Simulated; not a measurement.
**Single-point calculation, with input and output: YPb$_{3}$**

System: YPb$_{3}$ (4 atoms in the cell).
Method: DFT r2SCAN, scalar-relativistic, plane waves, PAW, no spin polarisation.

It belongs to a series of runs on one base structure; here: bands on a fine mesh, Fermi surface.

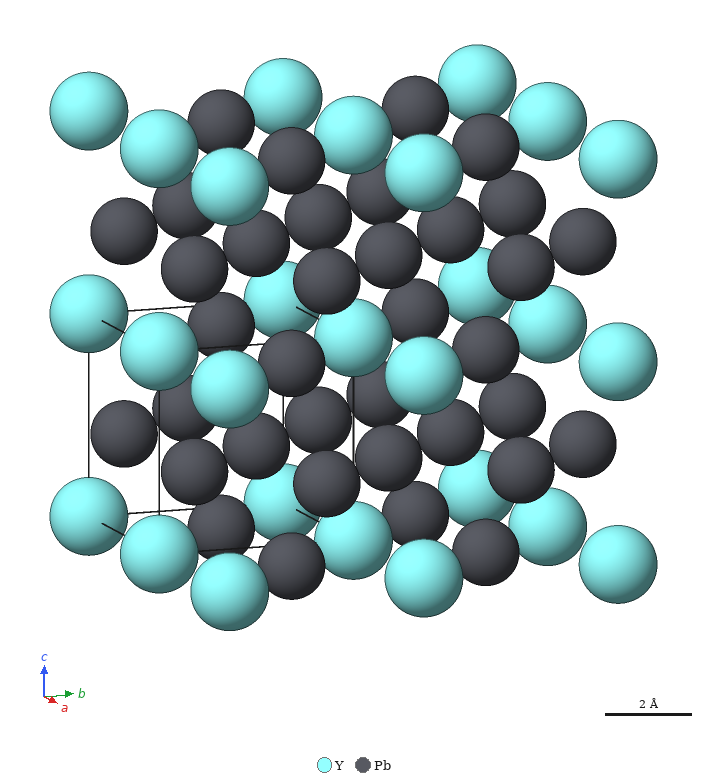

**Figure 1.** The structure (spheres-only view of the cell of the calculation, repeated 2 × 2 × 2, seen slightly off an axis). An atom can appear more than once, as a periodic image.

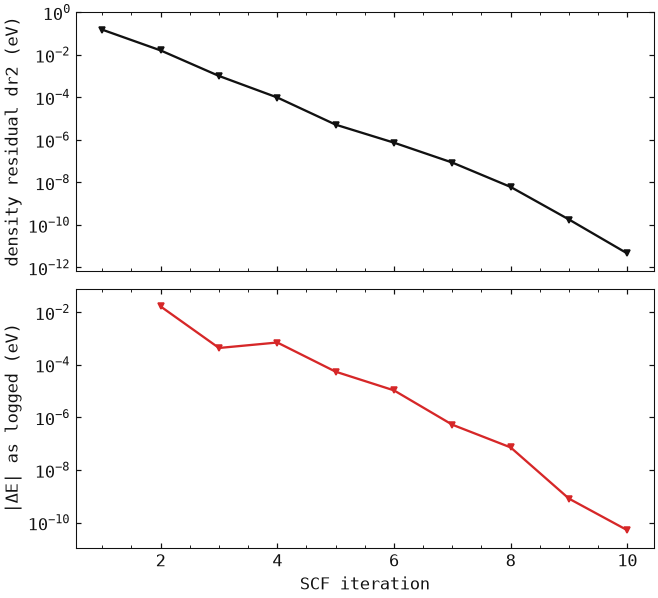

**Figure 2.** Convergence of the self-consistent field: density residual dr2 and size of the energy change against the SCF iteration. The residual falls at every step.

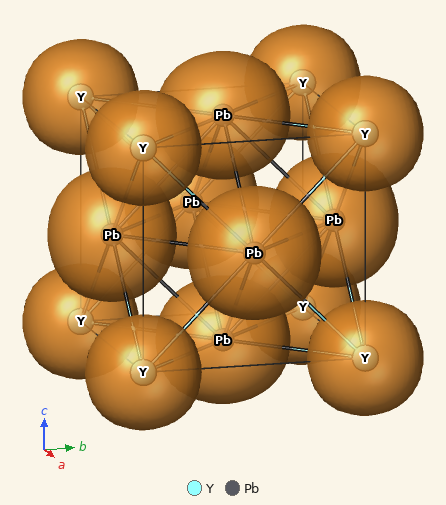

**Figure 3.** Isosurface of the valence pseudo-density at 0.2 e/Å³ (orange), seen slightly off an axis. Sticks mark near contacts. The outline is the cell set on symmetry axes. At this value the density breaks into separate islands; it holds about 85 % of the electrons treated as valence (semicore included). It is pinched off along the Y–Pb (3.41 Å) and Pb–Pb (3.41 Å) contacts. On the grid the lowest density along these lines, outside the cores, is 0.12 e/Å³ (Y–Pb, 3.41 Å) and 0.15 e/Å³ (Pb–Pb, 3.41 Å). The fields are those of the smooth PAW valence density.

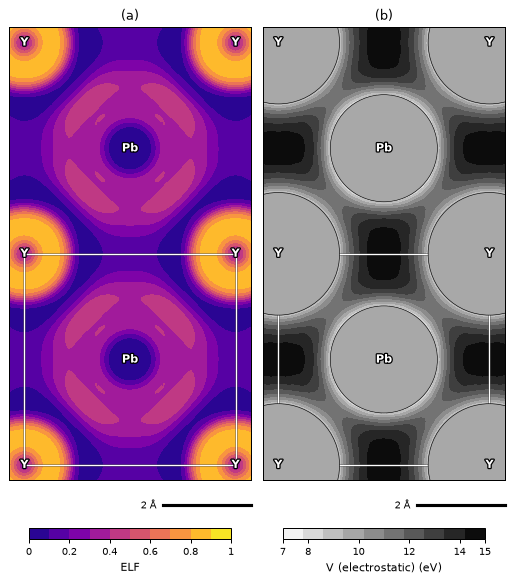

**Figure 4.** (a) ELF; (b) electrostatic potential energy of an electron on the (001) plane of the conventional cell. Grey discs, where drawn, cover atomic cores. Atoms in the plane: Y and Pb. Y–Pb (3.41 Å): the ELF is about 0.30 at the midpoint and 0.10 at its lowest between the atoms, which marks ionic bonding with no shared pair. The strong features right at Y lie inside the PAW spheres (semicore, d or f shells) and say nothing about bonding. Outside the cores the potential energy rises away from the atoms and is highest about 2.4 Å from the nearest atoms; outside the discs it spans about 7 eV, and its zero is arbitrary.

These pictures come from the run below.

The input
```yaml
crystal:
  lattice:
    - [4.8229972806, 0.0, 0.0]
    - [0.0, 4.8229972806, 0.0]
    - [0.0, 0.0, 4.8229972806]
  atoms:
    - { symbol: "Y", position: [0.0, 0.0, 0.0] }
    - { symbol: Pb, position: [0.0, 0.5, 0.5] }
    - { symbol: Pb, position: [0.5, 0.5, 0.0] }
    - { symbol: Pb, position: [0.5, 0.0, 0.5] }
basis:
  ecutwfc: 500
  ecutrho_ratio: 4
kpoints:
  mp_grid: { grid: [8, 8, 8] }
hamiltonian:
  xc: r2scan
scf:
  occupations: { method: gaussian, width: 0.05 }
output:
  forces: true
  stress: true
  eigenvalues: true
  eigenstates:
    nscf_kmesh: { grid: [10, 10, 10] }
    de_dk: true
    e_range: [-2.5, 2.5]
  write_density: true
  write_potential: true
  elf: true
  volumetric_format: npy
```

Launch command:
```bash
dft run input.yaml --threads 4 --pin off --max-ram 9216MiB --backend cpu --events-out ev --progress --plain --runs-dir out
```

What the program printed
```
Engine: dft, aarch64-unknown-linux-gnu
Pseudopotentials: kind: paw
Pseudopotential: Y, paw, valence charge 11, recommended cutoff 500 eV (meta_gga), Y.paw
Pseudopotential: Pb, paw, valence charge 14, recommended cutoff 500 eV (meta_gga), Pb.paw
Functional definition: r2SCAN
  parameter k0 = 0.174
  parameter k1 = 0.065
  parameter a1 = 4.9479
  exchange = r2scan_x(k0 = k0, k1 = k1, a1 = a1)
  correlation = r2scan_c
Crystal: 4 atoms, lattice volume = 112.189 Å³
Basis set: ecut = 500 eV, 2897 PW (Γ), exchange–correlation on 144×144×144 points (64 copies of the dense FFT grid, shifted against one another)
Bands: 32, of which v1, the nominal top of the filled ones, is band 27 counted from 1 (26 counted from 0)
Symmetry: 48 space group operations
Space group: Pm-3m (ITA 221), of the structure as read, at distance tolerance 4.8e-5 Å
k-points: 35 of 512
Non-local potential: Y, projectors of the file, l = 0: 3, l = 1: 2, l = 2: 2, l = 3: 1
Non-local potential: Pb, projectors of the file, l = 0: 2, l = 1: 2, l = 2: 2, l = 3: 2
PAW form: soft (Blöchl's): semilocal exchange-correlation on the pseudo side does not see the compensation charge
PAW frozen core: Y, regenerated for the run's functional (the file was generated under x = pbe(κ = 0.804, μ = 0.2195149727645171), c = pbe(β = 0.06672455060314922))
PAW frozen core: Pb, regenerated for the run's functional (the file was generated under x = pbe(κ = 0.804, μ = 0.2195149727645171), c = pbe(β = 0.06672455060314922))
PAW one-centre angular grid: Y, 590 points (default); XC on 160 Gauss nodes
PAW one-centre angular grid: Pb, 590 points (default); XC on 160 Gauss nodes
Initial density: superposition of atomic densities (neutral atoms: chi_scale 0, normalization atom), corrected by the library's trained network
Initial wavefunctions: pseudopotential atomic-orbital guess
Functional: x = r2scan, c = r2scan; τ floored in thin density (d = 2e-4 eV/Å³)
SCF iter   1: F=—  HF=-39623.763110 eV  |F-HF|=—  |Δ(HF+E_count)|=         —  Δρ=8.07e-3  dr2=1.51e-1  dr2_τ=1.45e-2  ethr=1.77e-3  ⟨swp⟩=7.0  Hψ=4938  notcnv=0
preconditioner: auto → Resta (q_TF=auto, 2.408 Å⁻¹)  ε∞=3.2  [insulator: Δε(μ)=0.058 eV  Ē_g=16.792 eV  σ=0.050 eV  W_gap=0.57  n_scr=26 (ndim 8)  ℏωp=25.0 eV  f_vac=0.000  D(μ)=1.77/eV (n_scr^D=6)  ε∞_Penn≈3.2]
SCF iter   2: F=—  HF=-39623.779572 eV  |F-HF|=—  |Δ(HF+E_count)|=   1.65e-2  Δρ=3.04e-3  dr2=1.60e-2  dr2_τ=1.61e-3  ethr=2.84e-4  ⟨swp⟩=3.7  Hψ=2322  notcnv=0  defer=39
SCF iter   3: F=—  HF=-39623.780007 eV  |F-HF|=—  |Δ(HF+E_count)|=   4.35e-4  Δρ=9.67e-4  dr2=1.01e-3  dr2_τ=5.30e-5  ethr=3.02e-5  ⟨swp⟩=2.3  Hψ=2111  notcnv=0  defer=39
SCF iter   4: F=—  HF=-39623.780709 eV  |F-HF|=—  |Δ(HF+E_count)|=   7.02e-4  Δρ=2.21e-4  dr2=9.80e-5  dr2_τ=4.58e-6  ethr=1.91e-6  ⟨swp⟩=2.2  Hψ=1885  notcnv=0  defer=39
SCF iter   5: F=—  HF=-39623.780764 eV  |F-HF|=—  |Δ(HF+E_count)|=   5.45e-5  Δρ=5.40e-5  dr2=5.18e-6  dr2_τ=3.90e-7  ethr=1.85e-7  ⟨swp⟩=2.0  Hψ=1911  notcnv=0  defer=39
SCF iter   6: F=—  HF=-39623.780774 eV  |F-HF|=—  |Δ(HF+E_count)|=   1.06e-5  Δρ=2.16e-5  dr2=7.37e-7  dr2_τ=9.40e-9  ethr=9.77e-9  ⟨swp⟩=3.0  Hψ=2058  notcnv=0  defer=39
SCF iter   7: F=—  HF=-39623.780775 eV  |F-HF|=—  |Δ(HF+E_count)|=   5.24e-7  Δρ=6.10e-6  dr2=8.54e-8  dr2_τ=2.20e-9  ethr=1.39e-9  ⟨swp⟩=2.0  Hψ=1608  notcnv=0  defer=39
SCF iter   8: F=—  HF=-39623.780775 eV  |F-HF|=—  |Δ(HF+E_count)|=   7.17e-8  Δρ=1.76e-6  dr2=6.10e-9  dr2_τ=1.23e-10  ethr=1.61e-10  ⟨swp⟩=2.0  Hψ=1943  notcnv=0  defer=39
SCF iter   9: F=—  HF=-39623.780775 eV  |F-HF|=—  |Δ(HF+E_count)|=  8.08e-10  Δρ=4.73e-7  dr2=1.80e-10  dr2_τ=9.64e-12  ethr=1.15e-11  ⟨swp⟩=2.0  Hψ=1899  notcnv=0  defer=39
SCF iter  10: F=-39623.780775 eV  HF=-39623.780775 eV  |F-HF|=1.46e-11  |Δ(HF+E_count)|=  5.09e-11  Δρ=6.16e-8  dr2=4.56e-12  dr2_τ=1.26e-13  ethr=1.00e-12  ⟨swp⟩=10.1  Hψ=6673  notcnv=0
SCF 1 converged in 10 iterations: F = -39623.780775 eV  dr2 = 4.56e-12
  greatest PAW one-centre occupation: 0.995 electrons in one spin orbital (limit 2), on the Y atom at site 0 (counted from 0), in its partial waves of l = 0
NSCF: frozen V_eff on 56 k-points
SCF converged after 10 iterations
Free energy (F): -39623.780775 eV
Harris-Foulkes:  -39623.780775 eV  (|F-HF|=1.46e-11)
Internal energy: -39623.776358 eV  (E = F + TS)
E sigma→0 (E₀):  -39623.778566 eV
Entropy (-TS):   -0.004417 eV (-1.104 meV/atom)
Fermi energy:    12.095633 eV
--- Per-component energies (eV) ---
  E_band       = -198.144965
  E_kinetic    = 1175.901478
  E_local      = -3494.639886  (includes V_loc(G=0)·N_el)
  E_nonlocal   = 1100.687742
  E_hartree    = 1362.024677
  E_xc         = -792.431266
  E_vxc        = -658.362061  (∫ρ·V_xc dr)
  E_paw        = -34148.909437  (= ΣΔE_a)
  E_vpaw       = -1090.357489  (= ΣTr[D̂ρ^β])
  E_aug_tail   = 0.000059  (compensation charges beyond the density's cutoff)
  E_vtau       = 44.575893  (kinetic-family band-sum trace: ∫τ·v_τ [+ j·A + Jᵃ·Aᵃ] dr)
  E_ewald      = -4829.152278
  E_core_change = 2.742554  (= ΣΔE_core)
  E_smearing   = -0.004417  (= −TS)
  E_closure    = 0.000000  (closes the sum)
  Σ components = -39623.780775   (vs F -39623.780775, Δ=0.00e0)
--- Forces (eV/Å), atoms counted from 1 ---
  atom   1  Y     -0.00000000     0.00000000     0.00000000
  atom   2  Pb     0.00000000    -0.00000000    -0.00000000
  atom   3  Pb     0.00000000    -0.00000000     0.00000000
  atom   4  Pb     0.00000000    -0.00000000    -0.00000000
  max |Σ_I F_I| component: 3.29e-28 eV/Å
--- Stress (GPa, compression-positive) ---
        1.334758      -0.000000       0.000000
       -0.000000       1.334758      -0.000000
        0.000000       0.000000       1.334758
  P = ⅓ Tr σ = 1.3348 GPa (13.348 kbar)
--- Band table (eV; the first three rows and the last of 35) ---
  k-point 0: bands = ["-33.1532", "-12.4716", "-12.4716", "-12.4716", "-5.7670", "-5.7670", "-5.7670", "-5.7547", "-5.5667", "-5.5667", "-5.4438", "-5.4438", "-5.4438", "-5.3916", "-5.3916", "-5.2143", "-5.2076", "-5.2076", "-5.2076", "-0.0568", "5.0877", "5.0877", "9.0426", "9.0426", "9.0426", "13.6419", "13.6419", "13.6419", "13.7691", "13.7691", "14.0913", "14.0913"]
  k-point 1: bands = ["-33.1531", "-12.4752", "-12.4720", "-12.4720", "-5.7635", "-5.7480", "-5.7480", "-5.7413", "-5.5632", "-5.5539", "-5.4473", "-5.4422", "-5.4422", "-5.4018", "-5.3913", "-5.2301", "-5.2301", "-5.2247", "-5.2076", "0.0536", "4.6695", "5.1302", "9.1075", "9.1075", "9.3981", "12.5462", "13.0024", "13.0024", "13.6465", "13.8283", "14.4792", "14.8795"]
  k-point 2: bands = ["-33.1529", "-12.4840", "-12.4730", "-12.4730", "-5.7547", "-5.7045", "-5.6936", "-5.6936", "-5.5546", "-5.5187", "-5.4562", "-5.4391", "-5.4391", "-5.4313", "-5.3909", "-5.2922", "-5.2922", "-5.2538", "-5.2076", "0.3774", "3.7709", "5.2406", "9.2714", "9.2714", "10.1456", "11.4266", "12.4117", "12.4117", "13.6576", "13.9228", "15.1319", "15.4158"]
  k-point 34: bands = ["-33.1521", "-12.4845", "-12.4845", "-12.4845", "-5.6542", "-5.6542", "-5.6542", "-5.6295", "-5.5878", "-5.5878", "-5.5878", "-5.4407", "-5.4407", "-5.4407", "-5.3933", "-5.3933", "-5.2289", "-5.2289", "-5.2289", "3.3252", "3.3252", "3.3252", "7.3128", "8.3696", "8.3696", "8.3696", "13.3374", "14.5066", "14.5066", "14.9369", "14.9369", "14.9369"]
--- Fermi surface from the table of eigenstates, both spin states counted (twice the sheets' area in a run without spin) ---
  How far the three rows differ hints at the mesh's error and does not bound it.
  reading                E - E_F (eV)   area (Å⁻²)  resistivity times mean free path along x, y, z (Ω·m²), under one mean free path over the surface
  by tetrahedra                0.0439       29.290  1.0438e-15  1.0438e-15  1.0438e-15
  by the states' slopes  not read: the table lacks a row of a band that the level cuts (widen output.eigenstates.e_range, raise output.eigenstates.top_band)
  on every second point        0.0799       16.633  1.8380e-15  1.8380e-15  1.8380e-15
```

Summary

| quantity | value |
| --- | --- |
| outcome | converged |
| space group (tolerance 0.01 Å) | Pm-3m (221) |
| electrons treated | 53 |
| free energy | −39623.7808 eV |
| Fermi energy | 12.096 eV |
| gap on the k-point mesh | none (metallic) |
| pressure | 1.33 GPa |
| largest force (length of the vector) | under 0.001 eV/Å |
| hardware | 4 threads of Arm Neoverse V1, 112 GiB of memory available, shared host |
| wall time | 11 s (CPU time 42 s) |
| peak memory | 0.68 GiB |

Spin–orbit coupling is left out, which matters for Pb.
